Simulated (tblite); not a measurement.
# Run report: CH₄AlBr, geometry relaxation

The run: geometry relaxation of CH₄AlBr, SMILES [AlH2][CH2]Br. Method and program: GFN1-xTB, R-SCC (tblite 0.8.0).

The geometry: force field.

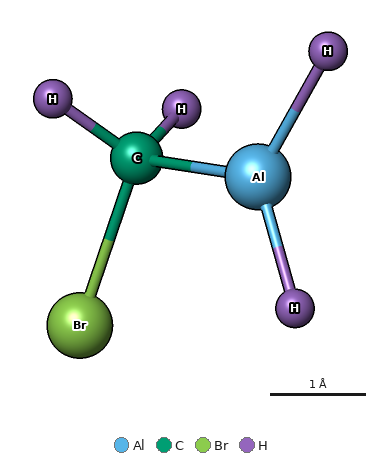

Fig. 1: The input geometry (ball-and-stick view, seen at a tilt). Sticks mark near contacts.

**The input (job.py)**
```python
import json
import numpy as np
from ase import Atoms
from tblite.ase import TBLite
from ase.units import Hartree
from ase.units import Debye
from ase.optimize import LBFGS

system = Atoms(
    symbols=["Al", "C", "Br", "H", "H", "H", "H"],
    positions=[
        [-0.683200, 0.271700, -0.773200],
        [0.623400, -0.075800, 0.617000],
        [0.511500, -1.943600, 1.079300],
        [-1.599000, -0.841100, -1.335300],
        [-0.876200, 1.791000, -1.379900],
        [0.419700, 0.561900, 1.513400],
        [1.665100, 0.167900, 0.233000],
    ],
)
start = system.get_positions()

system.calc = TBLite(method="GFN1-xTB", verbosity=0)
opt = LBFGS(system, trajectory="opt.traj", logfile="-")
done = opt.run(fmax=0.01, steps=200)
print("converged:", done, "after", opt.nsteps, "steps")
print(f"Energy: {system.get_potential_energy() / Hartree:.6f} Eh")
print(f"Dipole: {np.linalg.norm(system.get_dipole_moment()) / Debye:.4f} D")
print("Charges:", np.round(system.get_charges(), 4))
print("Final positions (angstrom):")
for a in system:
    print(f"{a.symbol:<2} {a.x:12.6f} {a.y:12.6f} {a.z:12.6f}")
print(f"largest displacement {np.linalg.norm(system.positions - start, axis=1).max():.4f} angstrom")
json.dump(dict(energy=system.get_potential_energy(), forces=system.get_forces().tolist(), dipole=system.get_dipole_moment().tolist(), charges=system.get_charges().tolist(),
               symbols=system.get_chemical_symbols(), start=start.tolist(), final=system.positions.tolist(), success=bool(done)), open("results.json", "w"))
```

Run as:
```bash
python job.py
```

**Output**
```
Step     Time          Energy          fmax
LBFGS:    0 17:30:20     -255.718679        1.899053
LBFGS:    1 17:30:20     -255.794530        0.644947
LBFGS:    2 17:30:20     -255.818608        0.481916
LBFGS:    3 17:30:20     -255.831746        0.464727
LBFGS:    4 17:30:20     -255.840189        0.243569
LBFGS:    5 17:30:20     -255.842296        0.149983
LBFGS:    6 17:30:20     -255.843855        0.125695
LBFGS:    7 17:30:20     -255.844430        0.118006
LBFGS:    8 17:30:20     -255.845063        0.068832
LBFGS:    9 17:30:20     -255.845509        0.078289
LBFGS:   10 17:30:20     -255.846013        0.076034
LBFGS:   11 17:30:20     -255.846383        0.054456
LBFGS:   12 17:30:20     -255.846651        0.058296
LBFGS:   13 17:30:20     -255.846859        0.058657
LBFGS:   14 17:30:20     -255.847083        0.048193
LBFGS:   15 17:30:20     -255.847352        0.061560
LBFGS:   16 17:30:20     -255.847611        0.059787
LBFGS:   17 17:30:20     -255.847767        0.035477
LBFGS:   18 17:30:20     -255.847839        0.034582
LBFGS:   19 17:30:20     -255.847899        0.031295
LBFGS:   20 17:30:20     -255.847997        0.042620
LBFGS:   21 17:30:20     -255.848142        0.053433
LBFGS:   22 17:30:20     -255.848275        0.040755
LBFGS:   23 17:30:20     -255.848333        0.018234
LBFGS:   24 17:30:20     -255.848342        0.006271
converged: True after 24 steps
Energy: -9.402253 Eh
Dipole: 1.7672 D
Charges: [ 0.3497 -0.1051 -0.0618 -0.1258 -0.1427  0.0429  0.0428]
Final positions (angstrom):
Al    -0.716664     0.305979    -0.807277
C      0.633340    -0.009800     0.596347
Br     0.476880    -1.941731     1.045080
H     -1.590076    -0.852182    -1.326303
H     -0.903632     1.744361    -1.395086
H      0.486352     0.533008     1.533736
H      1.675100     0.152365     0.307804
largest displacement 0.0771 angstrom
```

**Trajectory as extended XYZ (Å, eV, eV/Å), 25 frames, from step=0 to step=24**
```
7
Properties=species:S:1:pos:R:3:forces:R:3 step=0 energy=-255.71868
Al   -0.6832    0.2717   -0.7732   -0.4805   0.5994  -0.5810
C     0.6234   -0.0758    0.6170    0.9055   1.6622  -0.1540
Br    0.5115   -1.9436    1.0793    0.0189  -0.8367   0.2867
H    -1.5990   -0.8411   -1.3353   -0.0015  -0.0311  -0.0106
H    -0.8762    1.7910   -1.3799    0.1087  -0.5623   0.2437
H     0.4197    0.5619    1.5134    0.3951  -0.5352  -0.4584
H     1.6651    0.1679    0.2330   -0.9461  -0.2962   0.6736
7
Properties=species:S:1:pos:R:3:forces:R:3 step=1 energy=-255.79453
Al   -0.6901    0.2803   -0.7815   -0.3072   0.4273  -0.3728
C     0.6363   -0.0520    0.6148    0.0345   0.5261  -0.2621
Br    0.5118   -1.9555    1.0834    0.0445  -0.1851   0.0992
H    -1.5990   -0.8415   -1.3355    0.0036  -0.0143  -0.0056
H    -0.8747    1.7830   -1.3764    0.0717  -0.4442   0.1799
H     0.4253    0.5543    1.5069    0.3299  -0.2112  -0.0577
H     1.6516    0.1637    0.2426   -0.1771  -0.0986   0.4190
7
Properties=species:S:1:pos:R:3:forces:R:3 step=2 energy=-255.81861
Al   -0.6978    0.2909   -0.7909   -0.1898   0.2210  -0.2104
C     0.6388   -0.0373    0.6087   -0.4085  -0.0466  -0.2514
Br    0.5128   -1.9612    1.0861    0.0452   0.1328  -0.0046
H    -1.5990   -0.8419   -1.3356    0.0093   0.0083  -0.0029
H    -0.8729    1.7720   -1.3720    0.0343  -0.2792   0.1015
H     0.4334    0.5486    1.5047    0.2525  -0.0406   0.1396
H     1.6459    0.1609    0.2532    0.2569   0.0043   0.2283
7
Properties=species:S:1:pos:R:3:forces:R:3 step=3 energy=-255.83175
Al   -0.7054    0.3004   -0.7997   -0.1204   0.0293  -0.0961
C     0.6331   -0.0296    0.6010   -0.3648  -0.2199  -0.1858
Br    0.5141   -1.9622    1.0876    0.0282   0.2473  -0.0553
H    -1.5987   -0.8419   -1.3357    0.0094   0.0235  -0.0055
H    -0.8713    1.7613   -1.3678    0.0020  -0.1070   0.0242
H     0.4423    0.5446    1.5059    0.1814   0.0092   0.1653
H     1.6472    0.1594    0.2630    0.2642   0.0176   0.1532
7
Properties=species:S:1:pos:R:3:forces:R:3 step=4 energy=-255.84019
Al   -0.7143    0.3084   -0.8089   -0.0559  -0.1440   0.0066
C     0.6235   -0.0260    0.5915   -0.0944  -0.1620  -0.0217
Br    0.5157   -1.9589    1.0878   -0.0013   0.2314  -0.0760
H    -1.5984   -0.8415   -1.3360   -0.0040   0.0212  -0.0158
H    -0.8700    1.7508   -1.3641   -0.0291   0.0739  -0.0546
H     0.4531    0.5410    1.5094    0.1042  -0.0168   0.0580
H     1.6517    0.1581    0.2746    0.0806  -0.0037   0.1036
7
Properties=species:S:1:pos:R:3:forces:R:3 step=5 energy=-255.84230
Al   -0.7169    0.3076   -0.8106   -0.0337  -0.1237   0.0190
C     0.6206   -0.0273    0.5894    0.0215  -0.0439   0.0261
Br    0.5159   -1.9548    1.0867   -0.0135   0.1378  -0.0577
H    -1.5984   -0.8410   -1.3363   -0.0195   0.0017  -0.0243
H    -0.8702    1.7499   -1.3642   -0.0320   0.0800  -0.0584
H     0.4569    0.5399    1.5108    0.0778  -0.0362   0.0062
H     1.6534    0.1577    0.2786   -0.0006  -0.0157   0.0891
7
Properties=species:S:1:pos:R:3:forces:R:3 step=6 energy=-255.84385
Al   -0.7195    0.3044   -0.8114   -0.0049  -0.0482   0.0211
C     0.6192   -0.0290    0.5886    0.0865   0.0833   0.0372
Br    0.5158   -1.9490    1.0847   -0.0261   0.0021  -0.0270
H    -1.5989   -0.8408   -1.3371   -0.0389  -0.0275  -0.0335
H    -0.8711    1.7511   -1.3657   -0.0304   0.0439  -0.0454
H     0.4613    0.5383    1.5118    0.0460  -0.0347  -0.0123
H     1.6546    0.1571    0.2834   -0.0322  -0.0188   0.0598
7
Properties=species:S:1:pos:R:3:forces:R:3 step=7 energy=-255.84443
Al   -0.7206    0.3026   -0.8114    0.0074  -0.0087   0.0188
C     0.6196   -0.0285    0.5888    0.0687   0.0927   0.0248
Br    0.5153   -1.9467    1.0834   -0.0306  -0.0409  -0.0179
H    -1.5998   -0.8412   -1.3380   -0.0420  -0.0355  -0.0333
H    -0.8720    1.7521   -1.3669   -0.0290   0.0180  -0.0359
H     0.4638    0.5371    1.5122    0.0284  -0.0147   0.0084
H     1.6549    0.1566    0.2862   -0.0029  -0.0109   0.0352
7
Properties=species:S:1:pos:R:3:forces:R:3 step=8 energy=-255.84506
Al   -0.7218    0.3005   -0.8112    0.0148   0.0291   0.0104
C     0.6210   -0.0263    0.5891    0.0238   0.0541   0.0088
Br    0.5141   -1.9447    1.0816   -0.0342  -0.0576  -0.0160
H    -1.6016   -0.8424   -1.3397   -0.0348  -0.0329  -0.0257
H    -0.8735    1.7533   -1.3690   -0.0274  -0.0147  -0.0236
H     0.4675    0.5357    1.5132    0.0066   0.0182   0.0452
H     1.6557    0.1559    0.2903    0.0511   0.0037   0.0009
7
Properties=species:S:1:pos:R:3:forces:R:3 step=9 energy=-255.84551
Al   -0.7224    0.2995   -0.8108    0.0117   0.0407   0.0003
C     0.6224   -0.0238    0.5895   -0.0019   0.0078   0.0066
Br    0.5126   -1.9442    1.0799   -0.0347  -0.0421  -0.0211
H    -1.6036   -0.8438   -1.3414   -0.0197  -0.0192  -0.0138
H    -0.8752    1.7540   -1.3710   -0.0259  -0.0343  -0.0154
H     0.4703    0.5350    1.5148   -0.0049   0.0349   0.0607
H     1.6572    0.1554    0.2933    0.0754   0.0121  -0.0174
7
Properties=species:S:1:pos:R:3:forces:R:3 step=10 energy=-255.84601
Al   -0.7230    0.2989   -0.8104    0.0038   0.0362  -0.0107
C     0.6243   -0.0206    0.5903   -0.0117  -0.0374   0.0134
Br    0.5100   -1.9444    1.0774   -0.0327  -0.0086  -0.0290
H    -1.6063   -0.8458   -1.3437    0.0054   0.0056   0.0047
H    -0.8778    1.7541   -1.3738   -0.0238  -0.0490  -0.0078
H     0.4736    0.5348    1.5178   -0.0109   0.0375   0.0546
H     1.6604    0.1551    0.2966    0.0700   0.0156  -0.0252
7
Properties=species:S:1:pos:R:3:forces:R:3 step=11 energy=-255.84638
Al   -0.7233    0.2990   -0.8102    0.0002   0.0188  -0.0120
C     0.6261   -0.0186    0.5915   -0.0032  -0.0468   0.0195
Br    0.5074   -1.9449    1.0749   -0.0290   0.0170  -0.0328
H    -1.6083   -0.8473   -1.3454    0.0260   0.0261   0.0197
H    -0.8802    1.7534   -1.3761   -0.0219  -0.0496  -0.0049
H     0.4758    0.5352    1.5210   -0.0076   0.0229   0.0281
H     1.6638    0.1550    0.2986    0.0355   0.0116  -0.0176
7
Properties=species:S:1:pos:R:3:forces:R:3 step=12 energy=-255.84665
Al   -0.7233    0.2995   -0.8101    0.0045  -0.0011  -0.0031
C     0.6276   -0.0179    0.5928    0.0076  -0.0264   0.0167
Br    0.5049   -1.9452    1.0725   -0.0247   0.0252  -0.0307
H    -1.6092   -0.8478   -1.3461    0.0369   0.0356   0.0278
H    -0.8824    1.7521   -1.3779   -0.0202  -0.0394  -0.0058
H     0.4769    0.5360    1.5236    0.0003   0.0022  -0.0019
H     1.6666    0.1553    0.2995   -0.0045   0.0040  -0.0031
7
Properties=species:S:1:pos:R:3:forces:R:3 step=13 energy=-255.84686
Al   -0.7231    0.2999   -0.8101    0.0141  -0.0146   0.0105
C     0.6288   -0.0178    0.5941    0.0106   0.0049   0.0052
Br    0.5027   -1.9451    1.0703   -0.0208   0.0181  -0.0245
H    -1.6090   -0.8475   -1.3460    0.0382   0.0333   0.0295
H    -0.8843    1.7502   -1.3792   -0.0184  -0.0246  -0.0084
H     0.4776    0.5367    1.5253    0.0074  -0.0140  -0.0216
H     1.6685    0.1555    0.2999   -0.0311  -0.0030   0.0094
7
Properties=species:S:1:pos:R:3:forces:R:3 step=14 energy=-255.84708
Al   -0.7226    0.3001   -0.8098    0.0255  -0.0203   0.0245
C     0.6301   -0.0177    0.5954    0.0052   0.0356  -0.0117
Br    0.4999   -1.9446    1.0675   -0.0169   0.0027  -0.0159
H    -1.6080   -0.8464   -1.3454    0.0331   0.0218   0.0274
H    -0.8867    1.7478   -1.3807   -0.0158  -0.0073  -0.0112
H     0.4785    0.5371    1.5268    0.0118  -0.0240  -0.0304
H     1.6700    0.1557    0.3005   -0.0429  -0.0084   0.0172
7
Properties=species:S:1:pos:R:3:forces:R:3 step=15 energy=-255.84735
Al   -0.7215    0.3000   -0.8091    0.0335  -0.0158   0.0330
C     0.6315   -0.0169    0.5967   -0.0070   0.0542  -0.0283
Br    0.4961   -1.9438    1.0636   -0.0125  -0.0140  -0.0066
H    -1.6062   -0.8448   -1.3440    0.0233   0.0016   0.0230
H    -0.8900    1.7445   -1.3829   -0.0114   0.0108  -0.0126
H     0.4801    0.5372    1.5283    0.0120  -0.0258  -0.0267
H     1.6714    0.1558    0.3017   -0.0378  -0.0112   0.0182
7
Properties=species:S:1:pos:R:3:forces:R:3 step=16 energy=-255.84761
Al   -0.7199    0.2995   -0.8078    0.0295  -0.0008   0.0273
C     0.6327   -0.0153    0.5974   -0.0180   0.0464  -0.0332
Br    0.4917   -1.9430    1.0592   -0.0084  -0.0206  -0.0007
H    -1.6040   -0.8431   -1.3422    0.0130  -0.0201   0.0184
H    -0.8939    1.7412   -1.3856   -0.0056   0.0232  -0.0110
H     0.4822    0.5368    1.5297    0.0068  -0.0180  -0.0118
H     1.6724    0.1558    0.3036   -0.0173  -0.0102   0.0110
7
Properties=species:S:1:pos:R:3:forces:R:3 step=17 energy=-255.84777
Al   -0.7184    0.2993   -0.8065    0.0135   0.0136   0.0091
C     0.6331   -0.0135    0.5972   -0.0172   0.0186  -0.0210
Br    0.4888   -1.9427    1.0563   -0.0062  -0.0124  -0.0013
H    -1.6023   -0.8424   -1.3407    0.0088  -0.0300   0.0167
H    -0.8964    1.7395   -1.3874   -0.0012   0.0244  -0.0074
H     0.4838    0.5362    1.5304    0.0001  -0.0073   0.0026
H     1.6728    0.1555    0.3051    0.0021  -0.0069   0.0014
7
Properties=species:S:1:pos:R:3:forces:R:3 step=18 energy=-255.84784
Al   -0.7177    0.2994   -0.8059   -0.0022   0.0187  -0.0070
C     0.6329   -0.0125    0.5967   -0.0079  -0.0040  -0.0049
Br    0.4877   -1.9427    1.0553   -0.0058  -0.0009  -0.0046
H    -1.6015   -0.8427   -1.3398    0.0102  -0.0282   0.0173
H    -0.8973    1.7395   -1.3882    0.0006   0.0202  -0.0046
H     0.4844    0.5358    1.5305   -0.0036  -0.0014   0.0077
H     1.6728    0.1553    0.3057    0.0088  -0.0044  -0.0037
7
Properties=species:S:1:pos:R:3:forces:R:3 step=19 energy=-255.84790
Al   -0.7172    0.2998   -0.8057   -0.0144   0.0181  -0.0185
C     0.6326   -0.0119    0.5963    0.0028  -0.0179   0.0087
Br    0.4869   -1.9429    1.0547   -0.0058   0.0083  -0.0076
H    -1.6007   -0.8435   -1.3389    0.0128  -0.0222   0.0180
H    -0.8978    1.7400   -1.3887    0.0013   0.0155  -0.0027
H     0.4846    0.5354    1.5307   -0.0051   0.0010   0.0076
H     1.6729    0.1550    0.3060    0.0085  -0.0029  -0.0055
7
Properties=species:S:1:pos:R:3:forces:R:3 step=20 energy=-255.84800
Al   -0.7167    0.3010   -0.8056   -0.0279   0.0131  -0.0295
C     0.6323   -0.0111    0.5958    0.0168  -0.0290   0.0237
Br    0.4854   -1.9429    1.0534   -0.0056   0.0173  -0.0103
H    -1.5991   -0.8453   -1.3368    0.0160  -0.0116   0.0179
H    -0.8986    1.7411   -1.3898    0.0018   0.0092  -0.0005
H     0.4849    0.5349    1.5311   -0.0055   0.0024   0.0044
H     1.6731    0.1545    0.3063    0.0043  -0.0014  -0.0057
7
Properties=species:S:1:pos:R:3:forces:R:3 step=21 energy=-255.84814
Al   -0.7161    0.3030   -0.8058   -0.0366   0.0031  -0.0341
C     0.6322   -0.0103    0.5954    0.0280  -0.0313   0.0331
Br    0.4825   -1.9428    1.0506   -0.0046   0.0210  -0.0108
H    -1.5960   -0.8483   -1.3330    0.0172   0.0019   0.0149
H    -0.9003    1.7427   -1.3917    0.0023   0.0024   0.0016
H     0.4853    0.5341    1.5320   -0.0042   0.0029  -0.0008
H     1.6738    0.1536    0.3068   -0.0021   0.0000  -0.0038
7
Properties=species:S:1:pos:R:3:forces:R:3 step=22 energy=-255.84828
Al   -0.7160    0.3053   -0.8065   -0.0305  -0.0068  -0.0244
C     0.6325   -0.0097    0.5956    0.0249  -0.0191   0.0260
Br    0.4789   -1.9423    1.0472   -0.0028   0.0138  -0.0072
H    -1.5922   -0.8513   -1.3285    0.0132   0.0100   0.0084
H    -0.9024    1.7441   -1.3940    0.0024  -0.0013   0.0025
H     0.4859    0.5332    1.5331   -0.0016   0.0025  -0.0045
H     1.6746    0.1527    0.3074   -0.0056   0.0008  -0.0008
7
Properties=species:S:1:pos:R:3:forces:R:3 step=23 energy=-255.84833
Al   -0.7163    0.3061   -0.8071   -0.0143  -0.0081  -0.0080
C     0.6331   -0.0097    0.5961    0.0105  -0.0032   0.0089
Br    0.4770   -1.9419    1.0453   -0.0017   0.0022  -0.0026
H    -1.5902   -0.8524   -1.3264    0.0063   0.0070   0.0024
H    -0.9035    1.7445   -1.3951    0.0020  -0.0007   0.0020
H     0.4863    0.5329    1.5337    0.0002   0.0021  -0.0035
H     1.6750    0.1523    0.3077   -0.0031   0.0007   0.0008
7
Properties=species:S:1:pos:R:3:forces:R:3 step=24 energy=-255.84834
Al   -0.7167    0.3060   -0.8073   -0.0044  -0.0045   0.0001
C     0.6333   -0.0098    0.5964    0.0014   0.0023  -0.0001
Br    0.4769   -1.9417    1.0451   -0.0014  -0.0024  -0.0008
H    -1.5901   -0.8522   -1.3263    0.0024   0.0015   0.0003
H    -0.9036    1.7444   -1.3951    0.0017   0.0004   0.0014
H     0.4864    0.5330    1.5337    0.0004   0.0021  -0.0015
H     1.6751    0.1524    0.3078   -0.0001   0.0005   0.0006
```

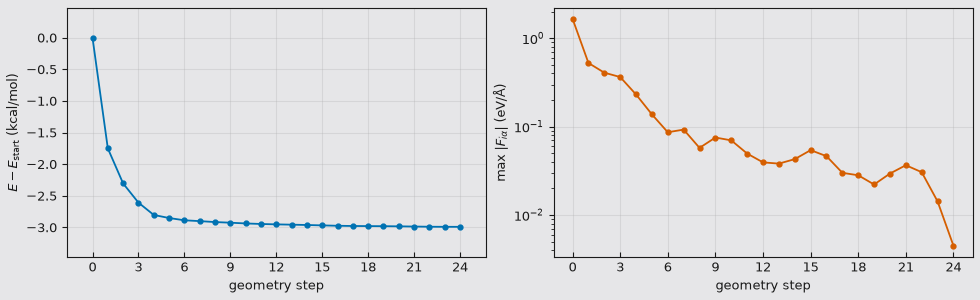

Fig. 2: Progress of the relaxation, step by step (steps are counted from 0).

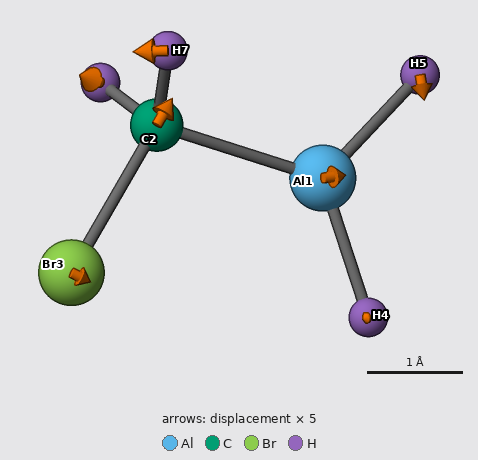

Fig. 3: The starting structure with the displacements as orange arrows, magnified 5 times (ball-and-stick view, seen at a tilt). The two geometries are laid on each other by the best rigid fit. H7 moves most after the best rigid fit: 0.077 Å. By element the largest moves are H 0.077 Å, C 0.070 Å, Al 0.059 Å, Br 0.049 Å. Distances before and after: Al1–H5 1.647 → 1.565 Å, C2–Br3 1.927 → 1.990 Å, C2–H7 1.137 → 1.093 Å, Al1–C2 1.939 → 1.973 Å. Among the angles that change: Al1–C2–H6 110.5° → 116.0°, Br3–C2–H6 110.5° → 106.2°, Al1–C2–Br3 107.8° → 105.2°. The energy falls by 2.99 kcal/mol in 24 geometry steps. The largest force component goes from 1.7 to 0.0045 eV/Å. (Atoms are counted from 1 in the order of the input.)

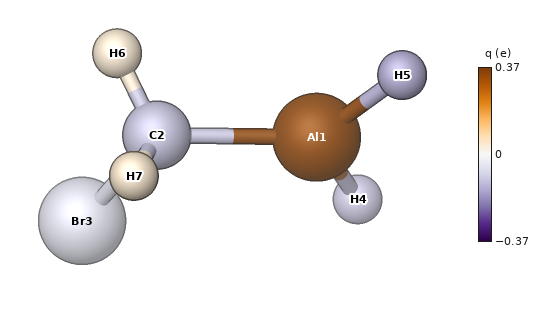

Fig. 4: Mulliken charges, as the colour of each atom (ball-and-stick view, seen at a tilt; atoms are numbered from 1 in the order of the input). By element: Al +0.35, C −0.11, Br −0.06 and H −0.14 to +0.04 e.

**Results in brief**

```tsv
quantity	value
outcome	converged
total energy	−9.402253 hartree
largest force	0.006 eV/Å
dipole moment	1.77 D
hardware	1 thread of Arm Neoverse V2, 112 GiB of memory available, shared host
wall time	0.6 s
peak memory	0.11 GiB
```
